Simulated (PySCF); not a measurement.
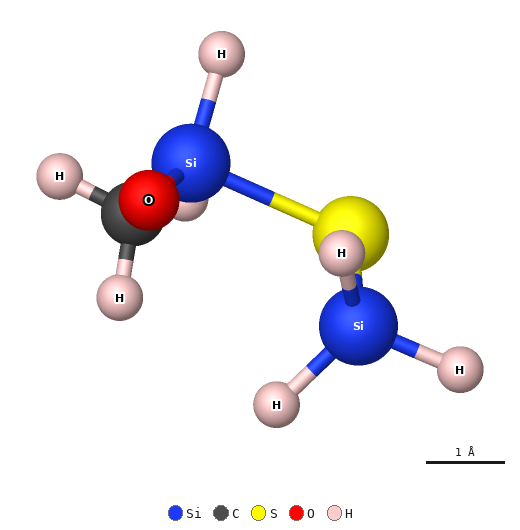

*The structure as given in the input (ball-and-stick view, seen at a tilt).*

Bond lengths as drawn: C–H 1.07 to 1.10 Å, C–Si 1.92 Å, H–Si 1.43 to 1.48 Å, O–Si 1.51 Å and S–Si 2.20 to 2.27 Å.

# Geometry relaxation of CH7OSSi2

CH7OSSi2, multiplicity 2, SMILES C[SiH]([O])S[SiH3], computed with PBE0-D3(BJ)/def2-SVP geometry optimisation, gas phase (PySCF 2.14.0).

### Input file
```
{"job": {"xc": "PBE0", "basis": "def2-SVP", "d3": "d3bj", "grid": 2, "kind": "geom", "shake": 0.01}, "charge": 0, "multiplicity": 2}
Si    -0.864173     0.716402    -0.302016
C     -2.056239    -0.734988     0.111321
S      0.827640    -0.553733    -1.116487
Si     2.447454     0.116699     0.207022
O     -0.288258     1.575517     0.799482
H     -1.332345     1.244425    -1.606535
H     -3.009048    -0.314536     0.362434
H     -2.136176    -1.408704    -0.725531
H     -1.667986    -1.260193     0.993278
H      3.560488    -0.619251    -0.301122
H      2.517239     1.547255     0.050177
H      2.039894    -0.336478     1.544978
```

The first line tells a small driver script what to run in PySCF; the rest is the geometry in Å.

Hardware: 1 CPU thread, shared host.

Command:
```bash
OMP_NUM_THREADS=1 python <driver script> task.json out
```

### Output
```
step   0  E = -1093.79964393  max force = 0.071273
step   1  E = -1093.81824007  max force = 0.049368
step   2  E = -1093.82508598  max force = 0.042168
step   3  E = -1093.82199663  max force = 0.050019
step   4  E = -1093.83148061  max force = 0.006547
step   5  E = -1093.83204798  max force = 0.002265
step   6  E = -1093.83209504  max force = 0.001350
step   7  E = -1093.83215701  max force = 0.000635
step   8  E = -1093.83217774  max force = 0.000598
step   9  E = -1093.83219511  max force = 0.000649
step  10  E = -1093.83222716  max force = 0.000638
step  11  E = -1093.83232924  max force = 0.001308
step  12  E = -1093.83238862  max force = 0.001148
step  13  E = -1093.83255311  max force = 0.004005
step  14  E = -1093.83265887  max force = 0.001938
step  15  E = -1093.83278534  max force = 0.000874
step  16  E = -1093.83306371  max force = 0.001682
step  17  E = -1093.83243469  max force = 0.004086
step  18  E = -1093.83322602  max force = 0.002545
step  19  E = -1093.83329330  max force = 0.001233
step  20  E = -1093.83331927  max force = 0.000529
step  21  E = -1093.83333257  max force = 0.000231
optimisation converged
```

### Trajectory as extended XYZ (Å, eV, eV/Å), 9 of the 22 frames kept, from step=0 to step=21
```
12
Properties=species:S:1:pos:R:3:forces:R:3 step=0 energy=-29763.80434
Si   -0.8642    0.7164   -0.3020   -1.1724  -3.0107  -3.6650
C    -2.0562   -0.7350    0.1113    1.1492   0.3155   0.8221
S     0.8276   -0.5537   -1.1165    0.0641   0.0045   0.3529
Si    2.4474    0.1167    0.2070   -1.7986  -0.3953  -0.2847
O    -0.2883    1.5755    0.7995    1.3746   2.2305   3.1605
H    -1.3323    1.2444   -1.6065   -0.2314   0.4265  -0.0719
H    -3.0090   -0.3145    0.3624   -0.9801   0.4727   0.1544
H    -2.1362   -1.4087   -0.7255   -0.0080  -0.3680  -0.6364
H    -1.6680   -1.2602    0.9933    0.0270  -0.1132  -0.0014
H     3.5605   -0.6192   -0.3011    1.1622  -0.5096  -0.3226
H     2.5172    1.5473    0.0502    0.2841   0.9513   0.0816
H     2.0399   -0.3365    1.5450    0.1292  -0.0042   0.4105
12
Properties=species:S:1:pos:R:3:forces:R:3 step=3 energy=-29764.41259
Si   -0.7934    0.3268   -0.5485   -0.0629   2.5721   1.2375
C    -2.2014   -0.6248    0.1773    0.1205  -0.8575  -0.2216
S     0.9716   -0.6538   -1.1713    0.2308  -0.8670  -0.2184
Si    2.4703    0.0611    0.1774    0.5589   0.8143   0.3826
O    -0.5274    1.4242    0.7688    0.1795  -0.7472  -0.7832
H    -1.1458    1.2235   -1.6908   -0.2187  -0.2631  -0.0881
H    -3.1237   -0.0654    0.4021    0.3014   0.1684  -0.1243
H    -2.4047   -1.3606   -0.6160   -0.3436  -0.3202   0.1651
H    -1.8515   -1.1618    1.0765   -0.1276   0.0207  -0.1371
H     3.8087   -0.4247   -0.3288   -0.4412  -0.0297  -0.0404
H     2.4878    1.5693    0.1608   -0.0069  -0.2894  -0.0644
H     2.3485   -0.3418    1.6098   -0.1903  -0.2014  -0.1076
12
Properties=species:S:1:pos:R:3:forces:R:3 step=5 energy=-29764.68610
Si   -0.7732    0.4585   -0.5337    0.0668  -0.1165  -0.1011
C    -2.0973   -0.6677    0.1619    0.0174   0.0083  -0.0601
S     0.9287   -0.6787   -1.1885    0.0042  -0.0315  -0.0379
Si    2.3899    0.0939    0.1969    0.0074   0.0400   0.0290
O    -0.3476    1.4557    0.7464   -0.0154   0.0849   0.1029
H    -1.2638    1.2820   -1.6755   -0.0394   0.0160   0.0280
H    -3.0012   -0.1019    0.4287    0.0003  -0.0012   0.0254
H    -2.3459   -1.4026   -0.6207   -0.0190  -0.0022   0.0151
H    -1.7166   -1.2093    1.0393   -0.0115   0.0180   0.0087
H     3.6731   -0.5201   -0.2522   -0.0163   0.0010   0.0020
H     2.4853    1.5796    0.1135    0.0152  -0.0116  -0.0062
H     2.1077   -0.3176    1.6013   -0.0097  -0.0051  -0.0057
12
Properties=species:S:1:pos:R:3:forces:R:3 step=8 energy=-29764.68963
Si   -0.7655    0.4530   -0.5463    0.0035  -0.0001   0.0307
C    -2.0808   -0.6789    0.1554   -0.0093  -0.0023  -0.0082
S     0.9438   -0.6572   -1.2229    0.0082   0.0132  -0.0012
Si    2.3802    0.1029    0.1999   -0.0038  -0.0052  -0.0005
O    -0.3539    1.4511    0.7462   -0.0025  -0.0076  -0.0236
H    -1.2828    1.2974   -1.6612   -0.0054  -0.0017   0.0011
H    -2.9735   -0.1061    0.4461    0.0028   0.0015   0.0012
H    -2.3563   -1.4124   -0.6188    0.0008   0.0020  -0.0001
H    -1.6918   -1.2223    1.0282    0.0059   0.0013  -0.0028
H     3.6602   -0.5415   -0.2122   -0.0004  -0.0011   0.0021
H     2.5127    1.5844    0.1076    0.0012  -0.0012  -0.0007
H     2.0469   -0.2986    1.5953   -0.0009   0.0012   0.0020
12
Properties=species:S:1:pos:R:3:forces:R:3 step=10 energy=-29764.69097
Si   -0.7716    0.4636   -0.5652    0.0090   0.0328   0.0168
C    -2.0558   -0.6916    0.1540   -0.0011   0.0228   0.0246
S     0.9535   -0.6069   -1.2636    0.0071   0.0051  -0.0043
Si    2.3638    0.1036    0.2108    0.0006  -0.0061  -0.0102
O    -0.3620    1.4750    0.7181   -0.0016  -0.0115  -0.0012
H    -1.3175    1.3067   -1.6677   -0.0056  -0.0215  -0.0137
H    -2.9474   -0.1293    0.4682   -0.0025  -0.0098  -0.0054
H    -2.3396   -1.4274   -0.6142    0.0020  -0.0022  -0.0074
H    -1.6388   -1.2289    1.0178   -0.0018  -0.0093  -0.0080
H     3.6393   -0.5693   -0.1694   -0.0043  -0.0003   0.0018
H     2.5375    1.5815    0.1377   -0.0001  -0.0015   0.0044
H     1.9778   -0.3050    1.5906   -0.0018   0.0015   0.0026
12
Properties=species:S:1:pos:R:3:forces:R:3 step=13 energy=-29764.69984
Si   -0.7935    0.5679   -0.6570   -0.0388  -0.0394   0.1690
C    -1.9077   -0.6722    0.2009   -0.0355  -0.1518  -0.0622
S     0.9799   -0.3599   -1.4349   -0.0047   0.1046   0.0064
Si    2.2779    0.0529    0.2402   -0.0228  -0.0075   0.0729
O    -0.4214    1.6308    0.5993   -0.0115  -0.0943  -0.2059
H    -1.5006    1.2218   -1.7921    0.0200   0.0694   0.0079
H    -2.8462   -0.2168    0.5475    0.0173   0.0584   0.0132
H    -2.1471   -1.4514   -0.5429    0.0011   0.0306   0.0177
H    -1.3981   -1.1559    1.0458    0.0324   0.0487   0.0165
H     3.5468   -0.6508   -0.0961    0.0170  -0.0146  -0.0088
H     2.5335    1.5106    0.4025    0.0187  -0.0025  -0.0244
H     1.7155   -0.5051    1.5043    0.0067  -0.0017  -0.0024
12
Properties=species:S:1:pos:R:3:forces:R:3 step=16 energy=-29764.71374
Si   -0.8205    0.6009   -0.6894   -0.0744  -0.0865  -0.0330
C    -1.8461   -0.6817    0.2162    0.0373  -0.0132  -0.0273
S     0.9941   -0.2103   -1.4952   -0.0037   0.0532  -0.0117
Si    2.2422    0.0312    0.2516   -0.0041  -0.0262   0.0003
O    -0.4697    1.7032    0.5266    0.0211   0.0494   0.0342
H    -1.5813    1.2099   -1.8166    0.0276   0.0064  -0.0060
H    -2.7886   -0.2534    0.5867    0.0091   0.0116   0.0117
H    -2.0726   -1.4884   -0.4996   -0.0024   0.0026   0.0099
H    -1.2771   -1.1051    1.0557   -0.0117  -0.0060   0.0153
H     3.4816   -0.7285   -0.0784    0.0006  -0.0060   0.0093
H     2.5801    1.4585    0.5017    0.0036   0.0051  -0.0014
H     1.5969   -0.5644    1.4580   -0.0030   0.0096  -0.0013
12
Properties=species:S:1:pos:R:3:forces:R:3 step=18 energy=-29764.71815
Si   -0.8500    0.6580   -0.7292   -0.0706  -0.1309   0.0077
C    -1.7432   -0.6736    0.2449    0.0590   0.0184  -0.0549
S     1.0135    0.0036   -1.5602   -0.0010   0.0198   0.0047
Si    2.1833   -0.0077    0.2565    0.0129  -0.0311  -0.0297
O    -0.5595    1.8093    0.4536    0.0177   0.0906   0.0344
H    -1.6747    1.1475   -1.8682    0.0234   0.0316  -0.0113
H    -2.7068   -0.3085    0.6287    0.0055   0.0039   0.0066
H    -1.9210   -1.5191   -0.4382   -0.0159  -0.0181   0.0148
H    -1.1196   -1.0153    1.0830   -0.0319  -0.0196   0.0093
H     3.3888   -0.8183   -0.0791   -0.0030   0.0016   0.0166
H     2.5976    1.3625    0.6610   -0.0036   0.0138   0.0047
H     1.4306   -0.6664    1.3646    0.0076   0.0201  -0.0028
12
Properties=species:S:1:pos:R:3:forces:R:3 step=21 energy=-29764.72105
Si   -0.8499    0.6400   -0.7160    0.0013   0.0105   0.0104
C    -1.7589   -0.6952    0.2305    0.0006   0.0013   0.0087
S     1.0159   -0.0037   -1.5519    0.0016  -0.0016  -0.0022
Si    2.1981    0.0131    0.2557   -0.0019   0.0054   0.0082
O    -0.5508    1.7934    0.4712   -0.0005  -0.0071  -0.0119
H    -1.6557    1.1652   -1.8532   -0.0014  -0.0059  -0.0018
H    -2.7155   -0.3153    0.6190   -0.0017  -0.0029  -0.0023
H    -1.9571   -1.5315   -0.4582   -0.0021   0.0021  -0.0042
H    -1.1513   -1.0624    1.0696    0.0027  -0.0030  -0.0045
H     3.3891   -0.8280   -0.0538    0.0006   0.0003   0.0008
H     2.6354    1.3895    0.6157    0.0013   0.0000  -0.0011
H     1.4398   -0.5933    1.3887   -0.0005   0.0009  -0.0001
```

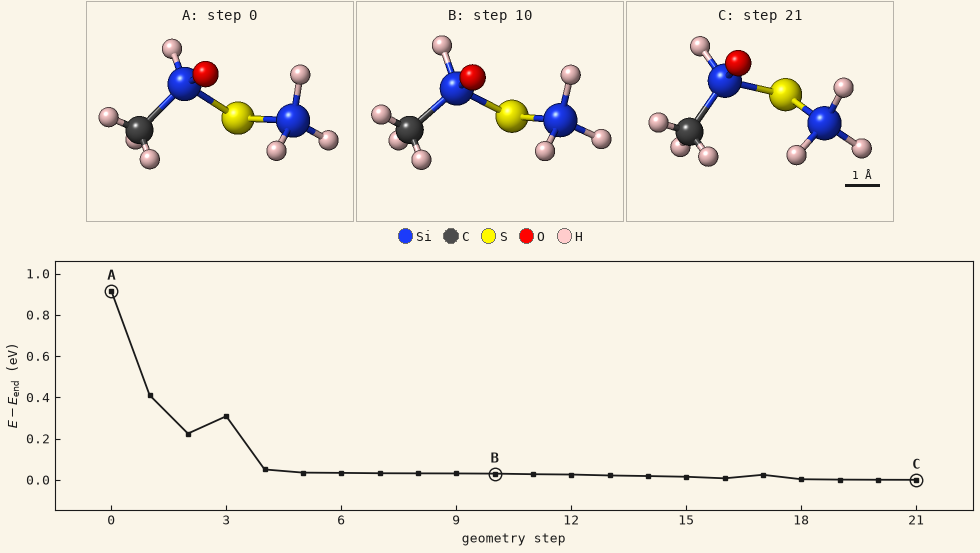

*Frames of the relaxation (ball-and-stick view, seen on its broad side) above the curves, on which the letters mark them (steps are counted from 0).*

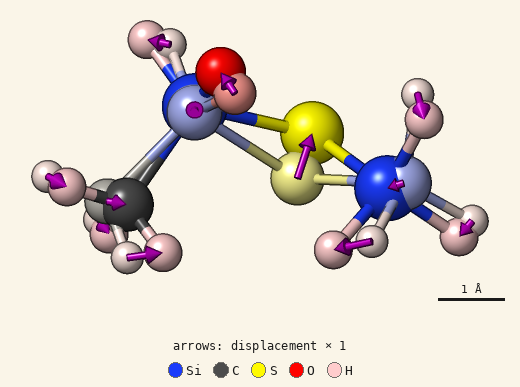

*Start (faint) and end (solid) with the displacements as pink arrows, at true length (ball-and-stick view, seen on its broad side). The two geometries are laid on each other by the best rigid fit.*

S3 moves most after the best rigid fit: 0.76 Å. By element the largest moves are S 0.76 Å, H 0.67 Å, O 0.43 Å, Si 0.39 Å, C 0.33 Å. Among the contacts that change: Si1–O5 1.511 → 1.682 Å, Si1–S3 2.267 → 2.143 Å, Si4–H10 1.428 → 1.491 Å, Si1–C2 1.923 → 1.872 Å. Among the angles that change: C2–Si1–O5 120.6° → 102.6°, C2–Si1–S3 96.7° → 113.9°, O5–Si1–H6 124.0° → 113.2°. After 21 geometry steps the energy has fallen by 0.917 eV. Largest force component: 3.7 eV/Å at the start, 0.012 eV/Å at the end. (Atoms are counted from 1 in the order of the input.)

### Summary

```tsv
quantity	value
outcome	converged
total energy	−1093.833333 hartree
⟨S²⟩	0.754
dipole moment	1.78 D
point group	C1
wall time	6.6 min
peak memory	0.61 GiB
```

Hardware used: one thread of Arm Neoverse V1. The machine was shared with other jobs.
